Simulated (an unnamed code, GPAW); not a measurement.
# Mg/Ir(111) in an electric field

How does Mg/Ir(111) screen a perpendicular field?

Program: GPAW 26.7.0 and the unnamed code. Level of theory: unnamed-code plane waves; slab in vacuum with a dipole correction, relaxation, in the first sound run; inputs show where later runs differ. Results are calculated unless marked as measured.

## (1) The structure

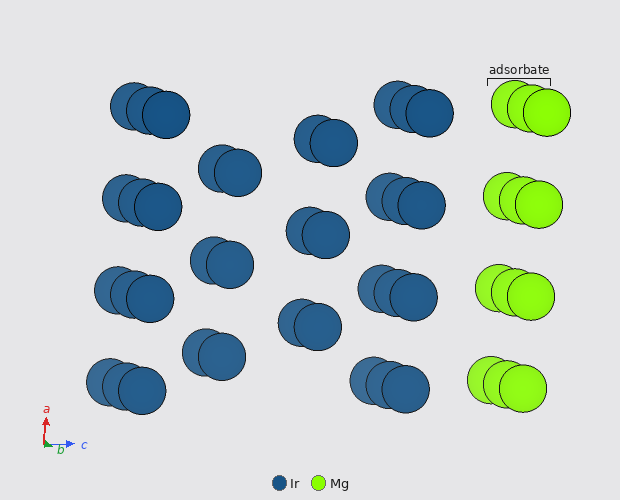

Start, viewed from the side, with the c axis across the page; iridium blue, magnesium green. 3×2×1 cells are drawn. Some periodic images of atoms are drawn too.

The cell holds 5 atoms: 4 Ir and 1 Mg. Cell: a = 2.715 Å, b = 2.715 Å, c = 25.612 Å, α = 90.0°, β = 90.0°, γ = 60.0°. Vacuum lies along c.

## (2) Relaxation

Forces are removed first; all later runs use this geometry. The lowest 2 atoms are held at bulk positions and keep their forces.

Input file input.yaml:

```yaml
crystal:
  lattice:
    - [2.7152900398, 0.0, 0.0]
    - [1.3576450199, 2.3515101531, 0.0]
    - [0.0, 0.0, 25.6120751011]
  atoms:
    - { symbol: Ir, position: [0.0, 0.0, 0.3123526684] }
    - { symbol: Ir, position: [0.3333333333, 0.3333333333, 0.398914379] }
    - { symbol: Ir, position: [0.6666666667, 0.6666666667, 0.4854760896] }
    - { symbol: Ir, position: [0.0, 0.0, 0.5720378003] }
    - { symbol: Mg, position: [0.0, 0.0, 0.6876473316] }
kpoints:
  mp_grid: { grid: [13, 13, 1] }
hamiltonian:
  xc: pbe
scf:
  occupations: { method: fermi_dirac, width: 0.1 }
efield:
  axis: 3
  dipole_correction: true
  ramp_width: 0.05
relax:
  f_tol: 0.02
  max_steps: 60
  constraints: [{ sites: [0, 1] }]
output:
  write_potential: true
  write_density: true
  volumetric_format: npy
```

Command:

```sh
dft run input.yaml --threads 2 --pin off --max-ram 4096MiB --backend cpu --events-out ev --progress --plain --runs-dir out
```

Numbers of over 12 decimals in the logs are rounded to 6 here.

Log:

```text
Engine: dft, x86_64-unknown-linux-gnu
Pseudopotentials: kind: paw
Pseudopotential: Ir, paw, valence charge 17, recommended cutoff 420 eV (normal), Ir.paw
Pseudopotential: Mg, paw, valence charge 10, recommended cutoff 420 eV (normal), Mg.paw
Functional definition: PBE
  parameter kappa = 0.804
  parameter beta = 0.066725
  exchange = pbe_x(kappa = kappa, mu = beta*pi^2/3)
  correlation = pbe_c(beta = beta)
Crystal: 5 atoms, lattice volume = 163.534 Å³
Basis set: ecut = 420 eV, 3235 PW (Γ), exchange–correlation on 40×40×360 points (8 copies of the dense FFT grid, shifted against one another)
Bands: 47, of which v1, the nominal top of the filled ones, is band 39 counted from 1 (38 counted from 0)
Symmetry: 6 space group operations
Space group: P3m1 (ITA 156), of the structure as read, at distance tolerance 5.5e-5 Å
k-points: 21 of 169 (time reversal used)
Non-local potential: Ir, projectors of the file, l = 0: 3, l = 1: 2, l = 2: 2, l = 3: 1
Non-local potential: Mg, projectors of the file, l = 0: 3, l = 1: 2, l = 2: 1
PAW form: soft (Blöchl's): semilocal exchange-correlation on the pseudo side does not see the compensation charge
PAW one-centre angular grid: Ir, 590 points (default); XC on 64 Gauss nodes
PAW one-centre angular grid: Mg, 110 points (default); XC on 64 Gauss nodes
Initial density: superposition of atomic densities (neutral atoms: chi_scale 0, normalization atom), corrected by the library's trained network
Initial wavefunctions: pseudopotential atomic-orbital guess
Functional: x = pbe(κ = 0.804, μ = 0.219515), c = pbe(β = 0.066725)
SCF iter   1: F=—  HF=-49663.389751 eV  |F-HF|=—  |Δ(HF+E_count)|=         —  Δρ=1.53e-2  dr2=1.28e1  ethr=1.77e-3  p=0.096 e·Å  D=1.06e-1 V/Å  ΔV_dip=-2.72 eV  dr2_dipole=7.18e0  V_vac-E_F(+/−)=2.62/5.34 eV  ⟨swp⟩=9.0  Hψ=4487  notcnv=0  defer=2
efield: sawtooth ramp at fractional position 0.9750 (placed from the atoms, in the widest stretch of the axis that holds none; the zero of the levels goes with the place), width 0.0500; the density the first Hamiltonian is built on has a dipole p = 0.096 e·Å; the dipole correction subtracts the counter field D = 1.06e-1 V/Å, which shifts the + side's vacuum level by -2.72 eV against the − side's; the planar-averaged density in the ramp window peaks in size at 3.6e-5 e/Å³
preconditioner: auto → LDOS  [metal: Δε(μ)=0.037 eV  Ē_g=5.957 eV  σ=0.100 eV  W_gap=0.09  n_scr=18 (ndim 8)  ℏωp=17.9 eV  f_vac=0.488  D(μ)=4.55/eV (n_scr^D=18)  β→1.0]
SCF iter   2: F=—  HF=-49663.194673 eV  |F-HF|=—  |Δ(HF+E_count)|=   1.95e-1  Δρ=4.48e-3  dr2=1.90e-1  ethr=1.77e-3  p=0.065 e·Å  D=7.14e-2 V/Å  ΔV_dip=-1.83 eV  dr2_dipole=6.48e-2  V_vac-E_F(+/−)=3.60/5.43 eV  ⟨swp⟩=2.0  Hψ=1226  notcnv=0  defer=4
SCF iter   3: F=—  HF=-49663.192802 eV  |F-HF|=—  |Δ(HF+E_count)|=   1.87e-3  Δρ=1.59e-3  dr2=8.98e-3  ethr=2.43e-4  p=0.065 e·Å  D=7.21e-2 V/Å  ΔV_dip=-1.85 eV  dr2_dipole=8.66e-5  V_vac-E_F(+/−)=3.68/5.52 eV  ⟨swp⟩=2.0  Hψ=1201  notcnv=0  defer=4
SCF iter   4: F=—  HF=-49663.192246 eV  |F-HF|=—  |Δ(HF+E_count)|=   5.56e-4  Δρ=1.01e-3  dr2=7.41e-3  ethr=1.15e-5  p=0.064 e·Å  D=7.04e-2 V/Å  ΔV_dip=-1.80 eV  dr2_dipole=2.42e-4  V_vac-E_F(+/−)=3.68/5.49 eV  ⟨swp⟩=3.0  Hψ=1936  notcnv=0  defer=4
SCF iter   5: F=—  HF=-49663.191145 eV  |F-HF|=—  |Δ(HF+E_count)|=   1.10e-3  Δρ=2.14e-4  dr2=1.98e-4  ethr=9.50e-6  p=0.064 e·Å  D=7.08e-2 V/Å  ΔV_dip=-1.81 eV  dr2_dipole=2.20e-5  V_vac-E_F(+/−)=3.69/5.50 eV  ⟨swp⟩=2.0  Hψ=1380  notcnv=0  defer=4
SCF iter   6: F=-49663.191140 eV  HF=-49663.191137 eV  |F-HF|=2.22e-6  |Δ(HF+E_count)|=   7.39e-6  Δρ=4.77e-5  dr2=4.54e-6  ethr=1.28e-8  p=0.064 e·Å  D=7.09e-2 V/Å  ΔV_dip=-1.82 eV  dr2_dipole=4.62e-11  V_vac-E_F(+/−)=3.69/5.50 eV  ⟨swp⟩=12.5  Hψ=10178  notcnv=0
SCF 1 converged in 6 iterations: F = -49663.191140 eV  dr2 = 4.54e-6
  greatest PAW one-centre occupation: 1.000 electrons in one spin orbital (limit 2), on the Mg atom at site 4 (counted from 0), in its partial waves of l = 0
relax step   1: F+E_penalty+E_count = -49663.19113959 eV  Δ(F+E_penalty+E_count) = +0.000e0 eV  max|allowed force component| = 5.540e-1 eV/Å  Δτ_max = 0.0000 Å  (6 SCF iters, dr2 threshold 1.00e-5 eV, accepted)
Initial density: handed on by an earlier stage of this run
Initial wavefunctions: those handed on with the density
iter 1 solved again at ethr=1.71e-3 eV; its pass at ethr=3.10e-3 eV (dr2=1.33e0 eV) is discarded
SCF iter   1: F=—  HF=-49663.309382 eV  |F-HF|=—  |Δ(HF+E_count)|=         —  Δρ=8.71e-3  dr2=1.36e0  ethr=1.71e-3  p=0.064 e·Å  D=7.09e-2 V/Å  ΔV_dip=-1.82 eV  dr2_dipole=4.57e-1  V_vac-E_F(+/−)=3.73/5.55 eV  ⟨swp⟩=1.0  Hψ=3903  notcnv=0  defer=2
efield: sawtooth ramp at fractional position 0.9750 (handed on by an earlier solve), width 0.0500; the density the first Hamiltonian is built on has a dipole p = 0.064 e·Å; the dipole correction subtracts the counter field D = 7.09e-2 V/Å, which shifts the + side's vacuum level by -1.82 eV against the − side's; the planar-averaged density in the ramp window peaks in size at 2.9e-6 e/Å³
preconditioner: auto → LDOS  [metal: Δε(μ)=0.015 eV  Ē_g=6.116 eV  σ=0.100 eV  W_gap=0.04  n_scr=18 (ndim 8)  ℏωp=17.9 eV  f_vac=0.495  D(μ)=4.65/eV (n_scr^D=18)  β→1.0]
SCF iter   2: F=—  HF=-49663.300886 eV  |F-HF|=—  |Δ(HF+E_count)|=   8.50e-3  Δρ=5.02e-3  dr2=1.65e-1  ethr=1.71e-3  p=0.060 e·Å  D=6.68e-2 V/Å  ΔV_dip=-1.71 eV  dr2_dipole=1.03e-2  V_vac-E_F(+/−)=3.78/5.49 eV  ⟨swp⟩=2.2  Hψ=1322  notcnv=0  defer=2
SCF iter   3: F=—  HF=-49663.272700 eV  |F-HF|=—  |Δ(HF+E_count)|=   2.82e-2  Δρ=1.28e-3  dr2=1.01e-2  ethr=2.11e-4  p=0.058 e·Å  D=6.44e-2 V/Å  ΔV_dip=-1.65 eV  dr2_dipole=2.01e-5  V_vac-E_F(+/−)=3.86/5.51 eV  ⟨swp⟩=2.6  Hψ=1658  notcnv=0  defer=3
SCF iter   4: F=—  HF=-49663.270702 eV  |F-HF|=—  |Δ(HF+E_count)|=   2.00e-3  Δρ=4.23e-4  dr2=8.93e-4  ethr=1.30e-5  p=0.057 e·Å  D=6.36e-2 V/Å  ΔV_dip=-1.63 eV  dr2_dipole=1.91e-5  V_vac-E_F(+/−)=3.88/5.51 eV  ⟨swp⟩=2.9  Hψ=1842  notcnv=0  defer=5
SCF iter   5: F=—  HF=-49663.270669 eV  |F-HF|=—  |Δ(HF+E_count)|=   3.30e-5  Δρ=1.83e-4  dr2=1.03e-4  ethr=1.14e-6  p=0.057 e·Å  D=6.31e-2 V/Å  ΔV_dip=-1.62 eV  dr2_dipole=1.40e-9  V_vac-E_F(+/−)=3.89/5.51 eV  ⟨swp⟩=2.3  Hψ=1423  notcnv=0  defer=5
SCF iter   6: F=-49663.270681 eV  HF=-49663.270691 eV  |F-HF|=1.02e-5  |Δ(HF+E_count)|=   2.21e-5  Δρ=5.90e-5  dr2=1.83e-5  ethr=2.46e-8  p=0.057 e·Å  D=6.28e-2 V/Å  ΔV_dip=-1.61 eV  dr2_dipole=1.58e-6  V_vac-E_F(+/−)=3.90/5.51 eV  ⟨swp⟩=12.1  Hψ=9844  notcnv=0
SCF 2 converged in 6 iterations: F = -49663.270681 eV  dr2 = 1.83e-5
relax step   2: F+E_penalty+E_count = -49663.27068130 eV  Δ(F+E_penalty+E_count) = -7.954e-2 eV  max|allowed force component| = 3.447e-1 eV/Å  Δτ_max = 0.1949 Å  (6 SCF iters, dr2 threshold 1.92e-5 eV, accepted)
iter 1 solved again at ethr=2.00e-4 eV; its pass at ethr=3.10e-3 eV (dr2=1.56e-1 eV) is discarded
SCF iter   1: F=—  HF=-49663.287178 eV  |F-HF|=—  |Δ(HF+E_count)|=         —  Δρ=4.51e-3  dr2=1.30e-1  ethr=2.00e-4  p=0.057 e·Å  D=6.28e-2 V/Å  ΔV_dip=-1.61 eV  dr2_dipole=6.94e-2  V_vac-E_F(+/−)=3.89/5.50 eV  ⟨swp⟩=2.0  Hψ=3795  notcnv=0  defer=3
efield: sawtooth ramp at fractional position 0.9750 (handed on by an earlier solve), width 0.0500; the density the first Hamiltonian is built on has a dipole p = 0.057 e·Å; the dipole correction subtracts the counter field D = 6.28e-2 V/Å, which shifts the + side's vacuum level by -1.61 eV against the − side's; the planar-averaged density in the ramp window peaks in size at 1.3e-6 e/Å³
preconditioner: auto → LDOS  [metal: Δε(μ)=0.057 eV  Ē_g=6.214 eV  σ=0.100 eV  W_gap=0.14  n_scr=18 (ndim 8)  ℏωp=17.9 eV  f_vac=0.497  D(μ)=4.69/eV (n_scr^D=18)  β→1.0]
SCF iter   2: F=—  HF=-49663.284163 eV  |F-HF|=—  |Δ(HF+E_count)|=   3.01e-3  Δρ=1.37e-3  dr2=3.52e-3  ethr=1.66e-4  p=0.056 e·Å  D=6.25e-2 V/Å  ΔV_dip=-1.60 eV  dr2_dipole=8.82e-5  V_vac-E_F(+/−)=3.90/5.50 eV  ⟨swp⟩=1.9  Hψ=1276  notcnv=0  defer=3
SCF iter   3: F=—  HF=-49663.283458 eV  |F-HF|=—  |Δ(HF+E_count)|=   7.05e-4  Δρ=6.91e-4  dr2=2.99e-3  ethr=4.52e-6  p=0.056 e·Å  D=6.24e-2 V/Å  ΔV_dip=-1.60 eV  dr2_dipole=7.22e-5  V_vac-E_F(+/−)=3.90/5.50 eV  ⟨swp⟩=3.0  Hψ=2106  notcnv=0  defer=4
SCF iter   4: F=—  HF=-49663.282893 eV  |F-HF|=—  |Δ(HF+E_count)|=   5.65e-4  Δρ=1.41e-4  dr2=6.30e-5  ethr=3.84e-6  p=0.056 e·Å  D=6.24e-2 V/Å  ΔV_dip=-1.60 eV  dr2_dipole=9.91e-9  V_vac-E_F(+/−)=3.90/5.50 eV  ⟨swp⟩=2.1  Hψ=1449  notcnv=0  defer=3
SCF iter   5: F=-49663.282890 eV  HF=-49663.282892 eV  |F-HF|=1.87e-6  |Δ(HF+E_count)|=   1.75e-6  Δρ=4.96e-5  dr2=7.21e-6  ethr=9.52e-9  p=0.056 e·Å  D=6.21e-2 V/Å  ΔV_dip=-1.59 eV  dr2_dipole=1.83e-7  V_vac-E_F(+/−)=3.91/5.50 eV  ⟨swp⟩=14.1  Hψ=10711  notcnv=0
SCF 3 converged in 5 iterations: F = -49663.282890 eV  dr2 = 7.21e-6
relax step   3: F+E_penalty+E_count = -49663.28288966 eV  Δ(F+E_penalty+E_count) = -1.221e-2 eV  max|allowed force component| = 1.118e-1 eV/Å  Δτ_max = 0.1044 Å  (5 SCF iters, dr2 threshold 7.42e-6 eV, accepted)
[...]
relax step   4: F+E_penalty+E_count = -49663.28475817 eV  Δ(F+E_penalty+E_count) = -1.869e-3 eV  max|allowed force component| = 7.363e-3 eV/Å  Δτ_max = 0.0322 Å  (6 SCF iters, dr2 threshold 1.32e-6 eV, accepted)
iter 1 solved again at ethr=2.32e-10 eV; its pass at ethr=3.10e-3 eV (dr2=1.81e-7 eV) is discarded
SCF iter   1: F=—  HF=-49663.284749 eV  |F-HF|=—  |Δ(HF+E_count)|=         —  Δρ=8.19e-6  dr2=1.80e-7  ethr=2.32e-10  p=0.056 e·Å  D=6.23e-2 V/Å  ΔV_dip=-1.60 eV  dr2_dipole=1.96e-8  V_vac-E_F(+/−)=3.90/5.50 eV  ⟨swp⟩=1.1  Hψ=2480  notcnv=0  defer=5
efield: sawtooth ramp at fractional position 0.9750 (handed on by an earlier solve), width 0.0500; the density the first Hamiltonian is built on has a dipole p = 0.056 e·Å; the dipole correction subtracts the counter field D = 6.23e-2 V/Å, which shifts the + side's vacuum level by -1.60 eV against the − side's; the planar-averaged density in the ramp window peaks in size at 1.1e-6 e/Å³
preconditioner: auto → LDOS  [metal: Δε(μ)=0.045 eV  Ē_g=6.177 eV  σ=0.100 eV  W_gap=0.11  n_scr=18 (ndim 8)  ℏωp=17.9 eV  f_vac=0.494  D(μ)=4.69/eV (n_scr^D=18)  β→1.0]
SCF iter   2: F=—  HF=-49663.284758 eV  |F-HF|=—  |Δ(HF+E_count)|=   9.45e-6  Δρ=6.07e-6  dr2=2.12e-7  ethr=2.31e-10  p=0.056 e·Å  D=6.23e-2 V/Å  ΔV_dip=-1.60 eV  dr2_dipole=9.70e-13  V_vac-E_F(+/−)=3.90/5.50 eV  ⟨swp⟩=2.1  Hψ=1781  notcnv=0  defer=5
SCF iter   3: F=-49663.284758 eV  HF=-49663.284758 eV  |F-HF|=3.50e-8  |Δ(HF+E_count)|=   3.00e-8  Δρ=2.62e-6  dr2=4.44e-8  ethr=1.28e-10  p=0.056 e·Å  D=6.23e-2 V/Å  ΔV_dip=-1.60 eV  dr2_dipole=9.99e-10  V_vac-E_F(+/−)=3.90/5.50 eV  ⟨swp⟩=9.6  Hψ=8151  notcnv=0
SCF 5 converged in 3 iterations: F = -49663.284758 eV  dr2 = 4.44e-8
relax step   5: F+E_penalty+E_count = -49663.28475829 eV  Δ(F+E_penalty+E_count) = -1.133e-7 eV  max|allowed force component| = 7.375e-3 eV/Å  Δτ_max = 0.0000 Å  (3 SCF iters, accepted)
NSCF: frozen V_eff on 21 k-points
the band table was solved once a step of the walk had ended and its energy, with any forces and stress, was formed, with the checks that follow a solve (4556 applications of the Hamiltonian). They found nothing against the state; the energy, forces and stress were not computed again (output.eigenvalues in the input reference)
WARN: The input density's exchange-correlation potential varies sharply where the density is thin. Do not read a vacuum level from v_tot or v_xc, or from such a field of the output density. On a cell that repeats whose density bears no net charge and no dipole along the vacuum's axis use v_es (v_loc + v_h of the components); under efield.dipole_correction with no amplitude use v_es + v_field, which holds any external [...]
SCF converged after 3 iterations
Free energy (F): -49663.284758 eV
Harris-Foulkes:  -49663.284758 eV  (|F-HF|=3.50e-8)
Internal energy: -49663.128969 eV  (E = F + TS)
E sigma→0 (E₀):  -49663.206864 eV
Entropy (-TS):   -0.155789 eV (-31.158 meV/atom)
Fermi energy:    7.191357 eV
Dipole field:    D = 0.062276 V/Å  (p = 0.056282 e·Å, saw-weighted, corrected)
Work function:   Φ+ = 3.9031 eV   Φ− = 5.4982 eV
Levels:          The Fermi level and band energies are counted from a zero that moves with the ramp; work functions are not
--- Per-component energies (eV) ---
  E_band       = -1913.038383
  E_kinetic    = 2564.362345
  E_local      = -131331.374554  (includes V_loc(G=0)·N_el)
  E_nonlocal   = 387.680363
  E_hartree    = 64326.015366
  E_xc         = -1098.744651
  E_vxc        = -1234.883445  (∫ρ·V_xc dr)
  E_paw        = -37185.465577  (= ΣΔE_a)
  E_vpaw       = -954.298355  (= ΣTr[D̂ρ^β])
  E_aug_tail   = 0.000218  (compensation charges beyond the density's cutoff)
  E_efield     = 0.001753  (sawtooth field / dipole correction)
  E_vefield    = 3.419231  (∫n·V_field dr)
  E_ewald      = 52674.395770
  E_smearing   = -0.155789  (= −TS)
  E_closure    = 0.000000  (closes the sum)
  Σ components = -49663.284758   (vs F -49663.284758, Δ=0.00e0)
--- Forces (eV/Å), atoms counted from 1 ---
  atom   1  Ir     0.00000000    -0.00000000     0.16890133
  atom   2  Ir     0.00000000    -0.00000000    -0.17383931
  atom   3  Ir    -0.00000000     0.00000000    -0.00317540
  atom   4  Ir     0.00000000     0.00000000     0.00737467
  atom   5  Mg    -0.00000000    -0.00000000     0.00072740
  max |Σ_I F_I| component: 1.13e-5 eV/Å
--- Band table (eV; the first three rows and the last of 21) ---
  k-point 0: bands = [... 35 lower, 4.2872, 5.5028, 6.0177, 6.0177, 6.3777, 6.3777, 7.0253, 7.2746, ... 4 higher]
  k-point 1: bands = [... 35 lower, 4.4625, 5.2521, 5.8125, 5.8650, 6.2293, 6.4172, 6.5859, 7.2729, ... 4 higher]
  k-point 2: bands = [... 35 lower, 4.9590, 4.9932, 5.2582, 5.7247, 5.8026, 6.4188, 6.9080, 7.2641, ... 4 higher]
  k-point 20: bands = [... 35 lower, 5.8731, 6.5077, 7.2853, 7.5749, 7.8226, 8.5311, 9.7577, 11.9380, ... 4 higher]
--- Relaxed structure (5 steps of the walk, 5 accepted, 0 SCFs on fresh bases) ---
  F+E_penalty+E_count = -49663.28475829 eV   max|allowed force component| = 7.375e-3 eV/Å
  atoms:
    - { symbol: Ir, position: [0.0, 0.0, 0.312353] }
    - { symbol: Ir, position: [0.333333, 0.333333, 0.398914] }
    - { symbol: Ir, position: [0.666667, 0.666667, 0.485663] }
    - { symbol: Ir, position: [0, 0, 0.572854] }
    - { symbol: Mg, position: [0, 0, 0.677219] }
```

It took 16 s on 2 threads of Intel Xeon 6975P-C (Granite Rapids), shared host; peak memory 0.53 GiB; 30 s of CPU time.

Step by step:

| step | energy less that of the first step (eV) | largest force component (eV/Å) |
| --- | --- | --- |
| 1 | 0.0000 | 0.5540 |
| 2 | -0.0795 | 0.3447 |
| 3 | -0.0917 | 0.1118 |
| 4 | -0.0936 | 0.0074 |
| 5 | -0.0936 | 0.0074 |

The run keeps the 6 symmetry operations that it works with, so distortions that break them were not tested.

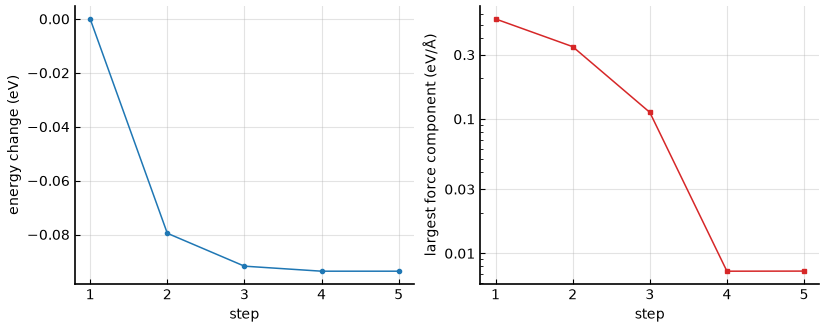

Energy and largest force along the relaxation.

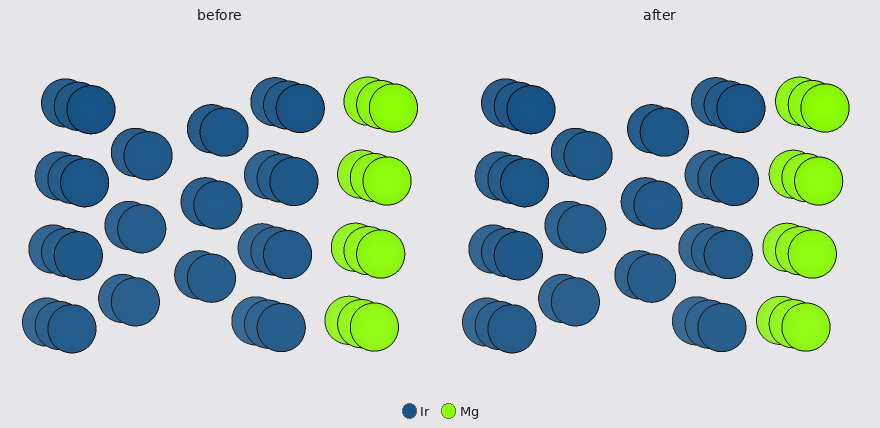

The structure before and after the relaxation, drawn at the same scale.

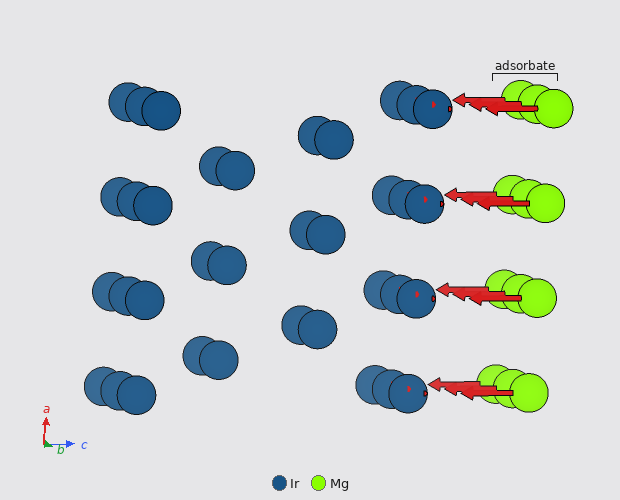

Displacements in the relaxation, exaggerated; the longest in the cell stands for 0.27 Å. 3×2×1 cells are drawn. Some periodic images of atoms are drawn too.

The atoms that moved most (Å):

| atom | dx | dy | dz | length |
| --- | --- | --- | --- | --- |
| Mg5 | 0.000 | 0.000 | -0.267 | 0.267 |
| Ir4 | 0.000 | 0.000 | 0.021 | 0.021 |

The relaxed structure:

```xyz
5
Lattice="2.7153 0.0000 0.0000 1.3576 2.3515 0.0000 0.0000 0.0000 25.6121" Properties=species:S:1:pos:R:3
Ir    0.0000    0.0000    8.0000
Ir    1.3576    0.7838   10.2170
Ir    2.7153    1.5677   12.4388
Ir    0.0000    0.0000   14.6720
Mg    0.0000    0.0000   17.3450
```

This step gave:

```
free energy             : -49663.2848 eV
smearing term TS        : 0.1558 eV
symmetry operations     : 6
upper work function     : 3.903 eV
lower work function     : 5.498 eV
dipole along the normal : 0.05628 e·Å
dipole field            : 0.06228 V/Å
vacuum level above      : 11.09 eV
vacuum level below      : 12.69 eV
```

The electrostatic potential energy of an electron (with the applied field's), less the Fermi level, planar mean oscillates, so the rows of the table below give means over windows of 2.28 Å about each position, cut where the curve ends. Its maxima inside the range that stand out by 2 % of the span (Å: eV): 1.3: 5.50, 9.1: -1.78, 11.4: -2.11, 13.5: -1.76, 16.1: 1.61. Its minima: 8.0: -24.3, 10.2: -24.9, 12.4: -24.7, 14.7: -24.5, 17.4: -17.4.

The electrostatic potential energy of an electron (with the applied field's), less the Fermi level, planar mean by z; means over each step:

| z (Å) | electrostatic potential energy of an electron (with the applied field's), less the Fermi level, planar mean (eV) |
| --- | --- |
| 1.14 | 5.39 |
| 3.42 | 5.50 |
| 5.70 | 4.93 |
| 7.98 | -12.4 |
| 10.26 | -13.3 |
| 12.54 | -13.2 |
| 14.82 | -12.3 |
| 17.10 | -7.24 |
| 19.38 | 2.84 |
| 21.66 | 3.90 |
| 23.94 | 3.91 |

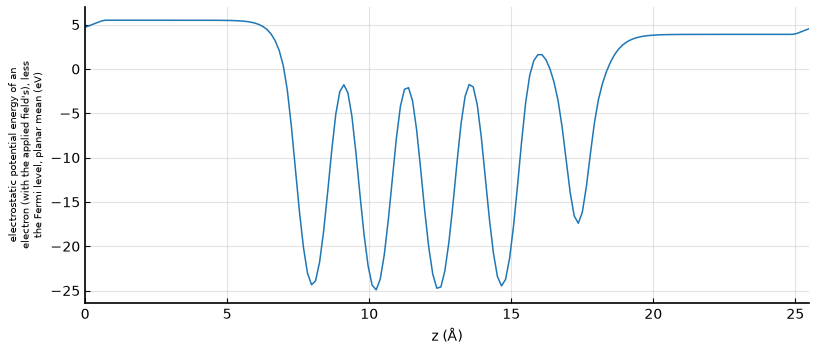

Electrostatic potential energy of an electron (with the applied field's), less the Fermi level, planar mean against z.

[end of part 1 of 3]

[Logs are printed without paths, hosts, clocks, repeated set-up lines and the standing remarks that a program may print on its own settings, such as how far it seeks lower states.]

[Hosts, paths, dates, database ids (printed as entryN), source tags and the programs' standing remarks are cut or masked in the printed files.]
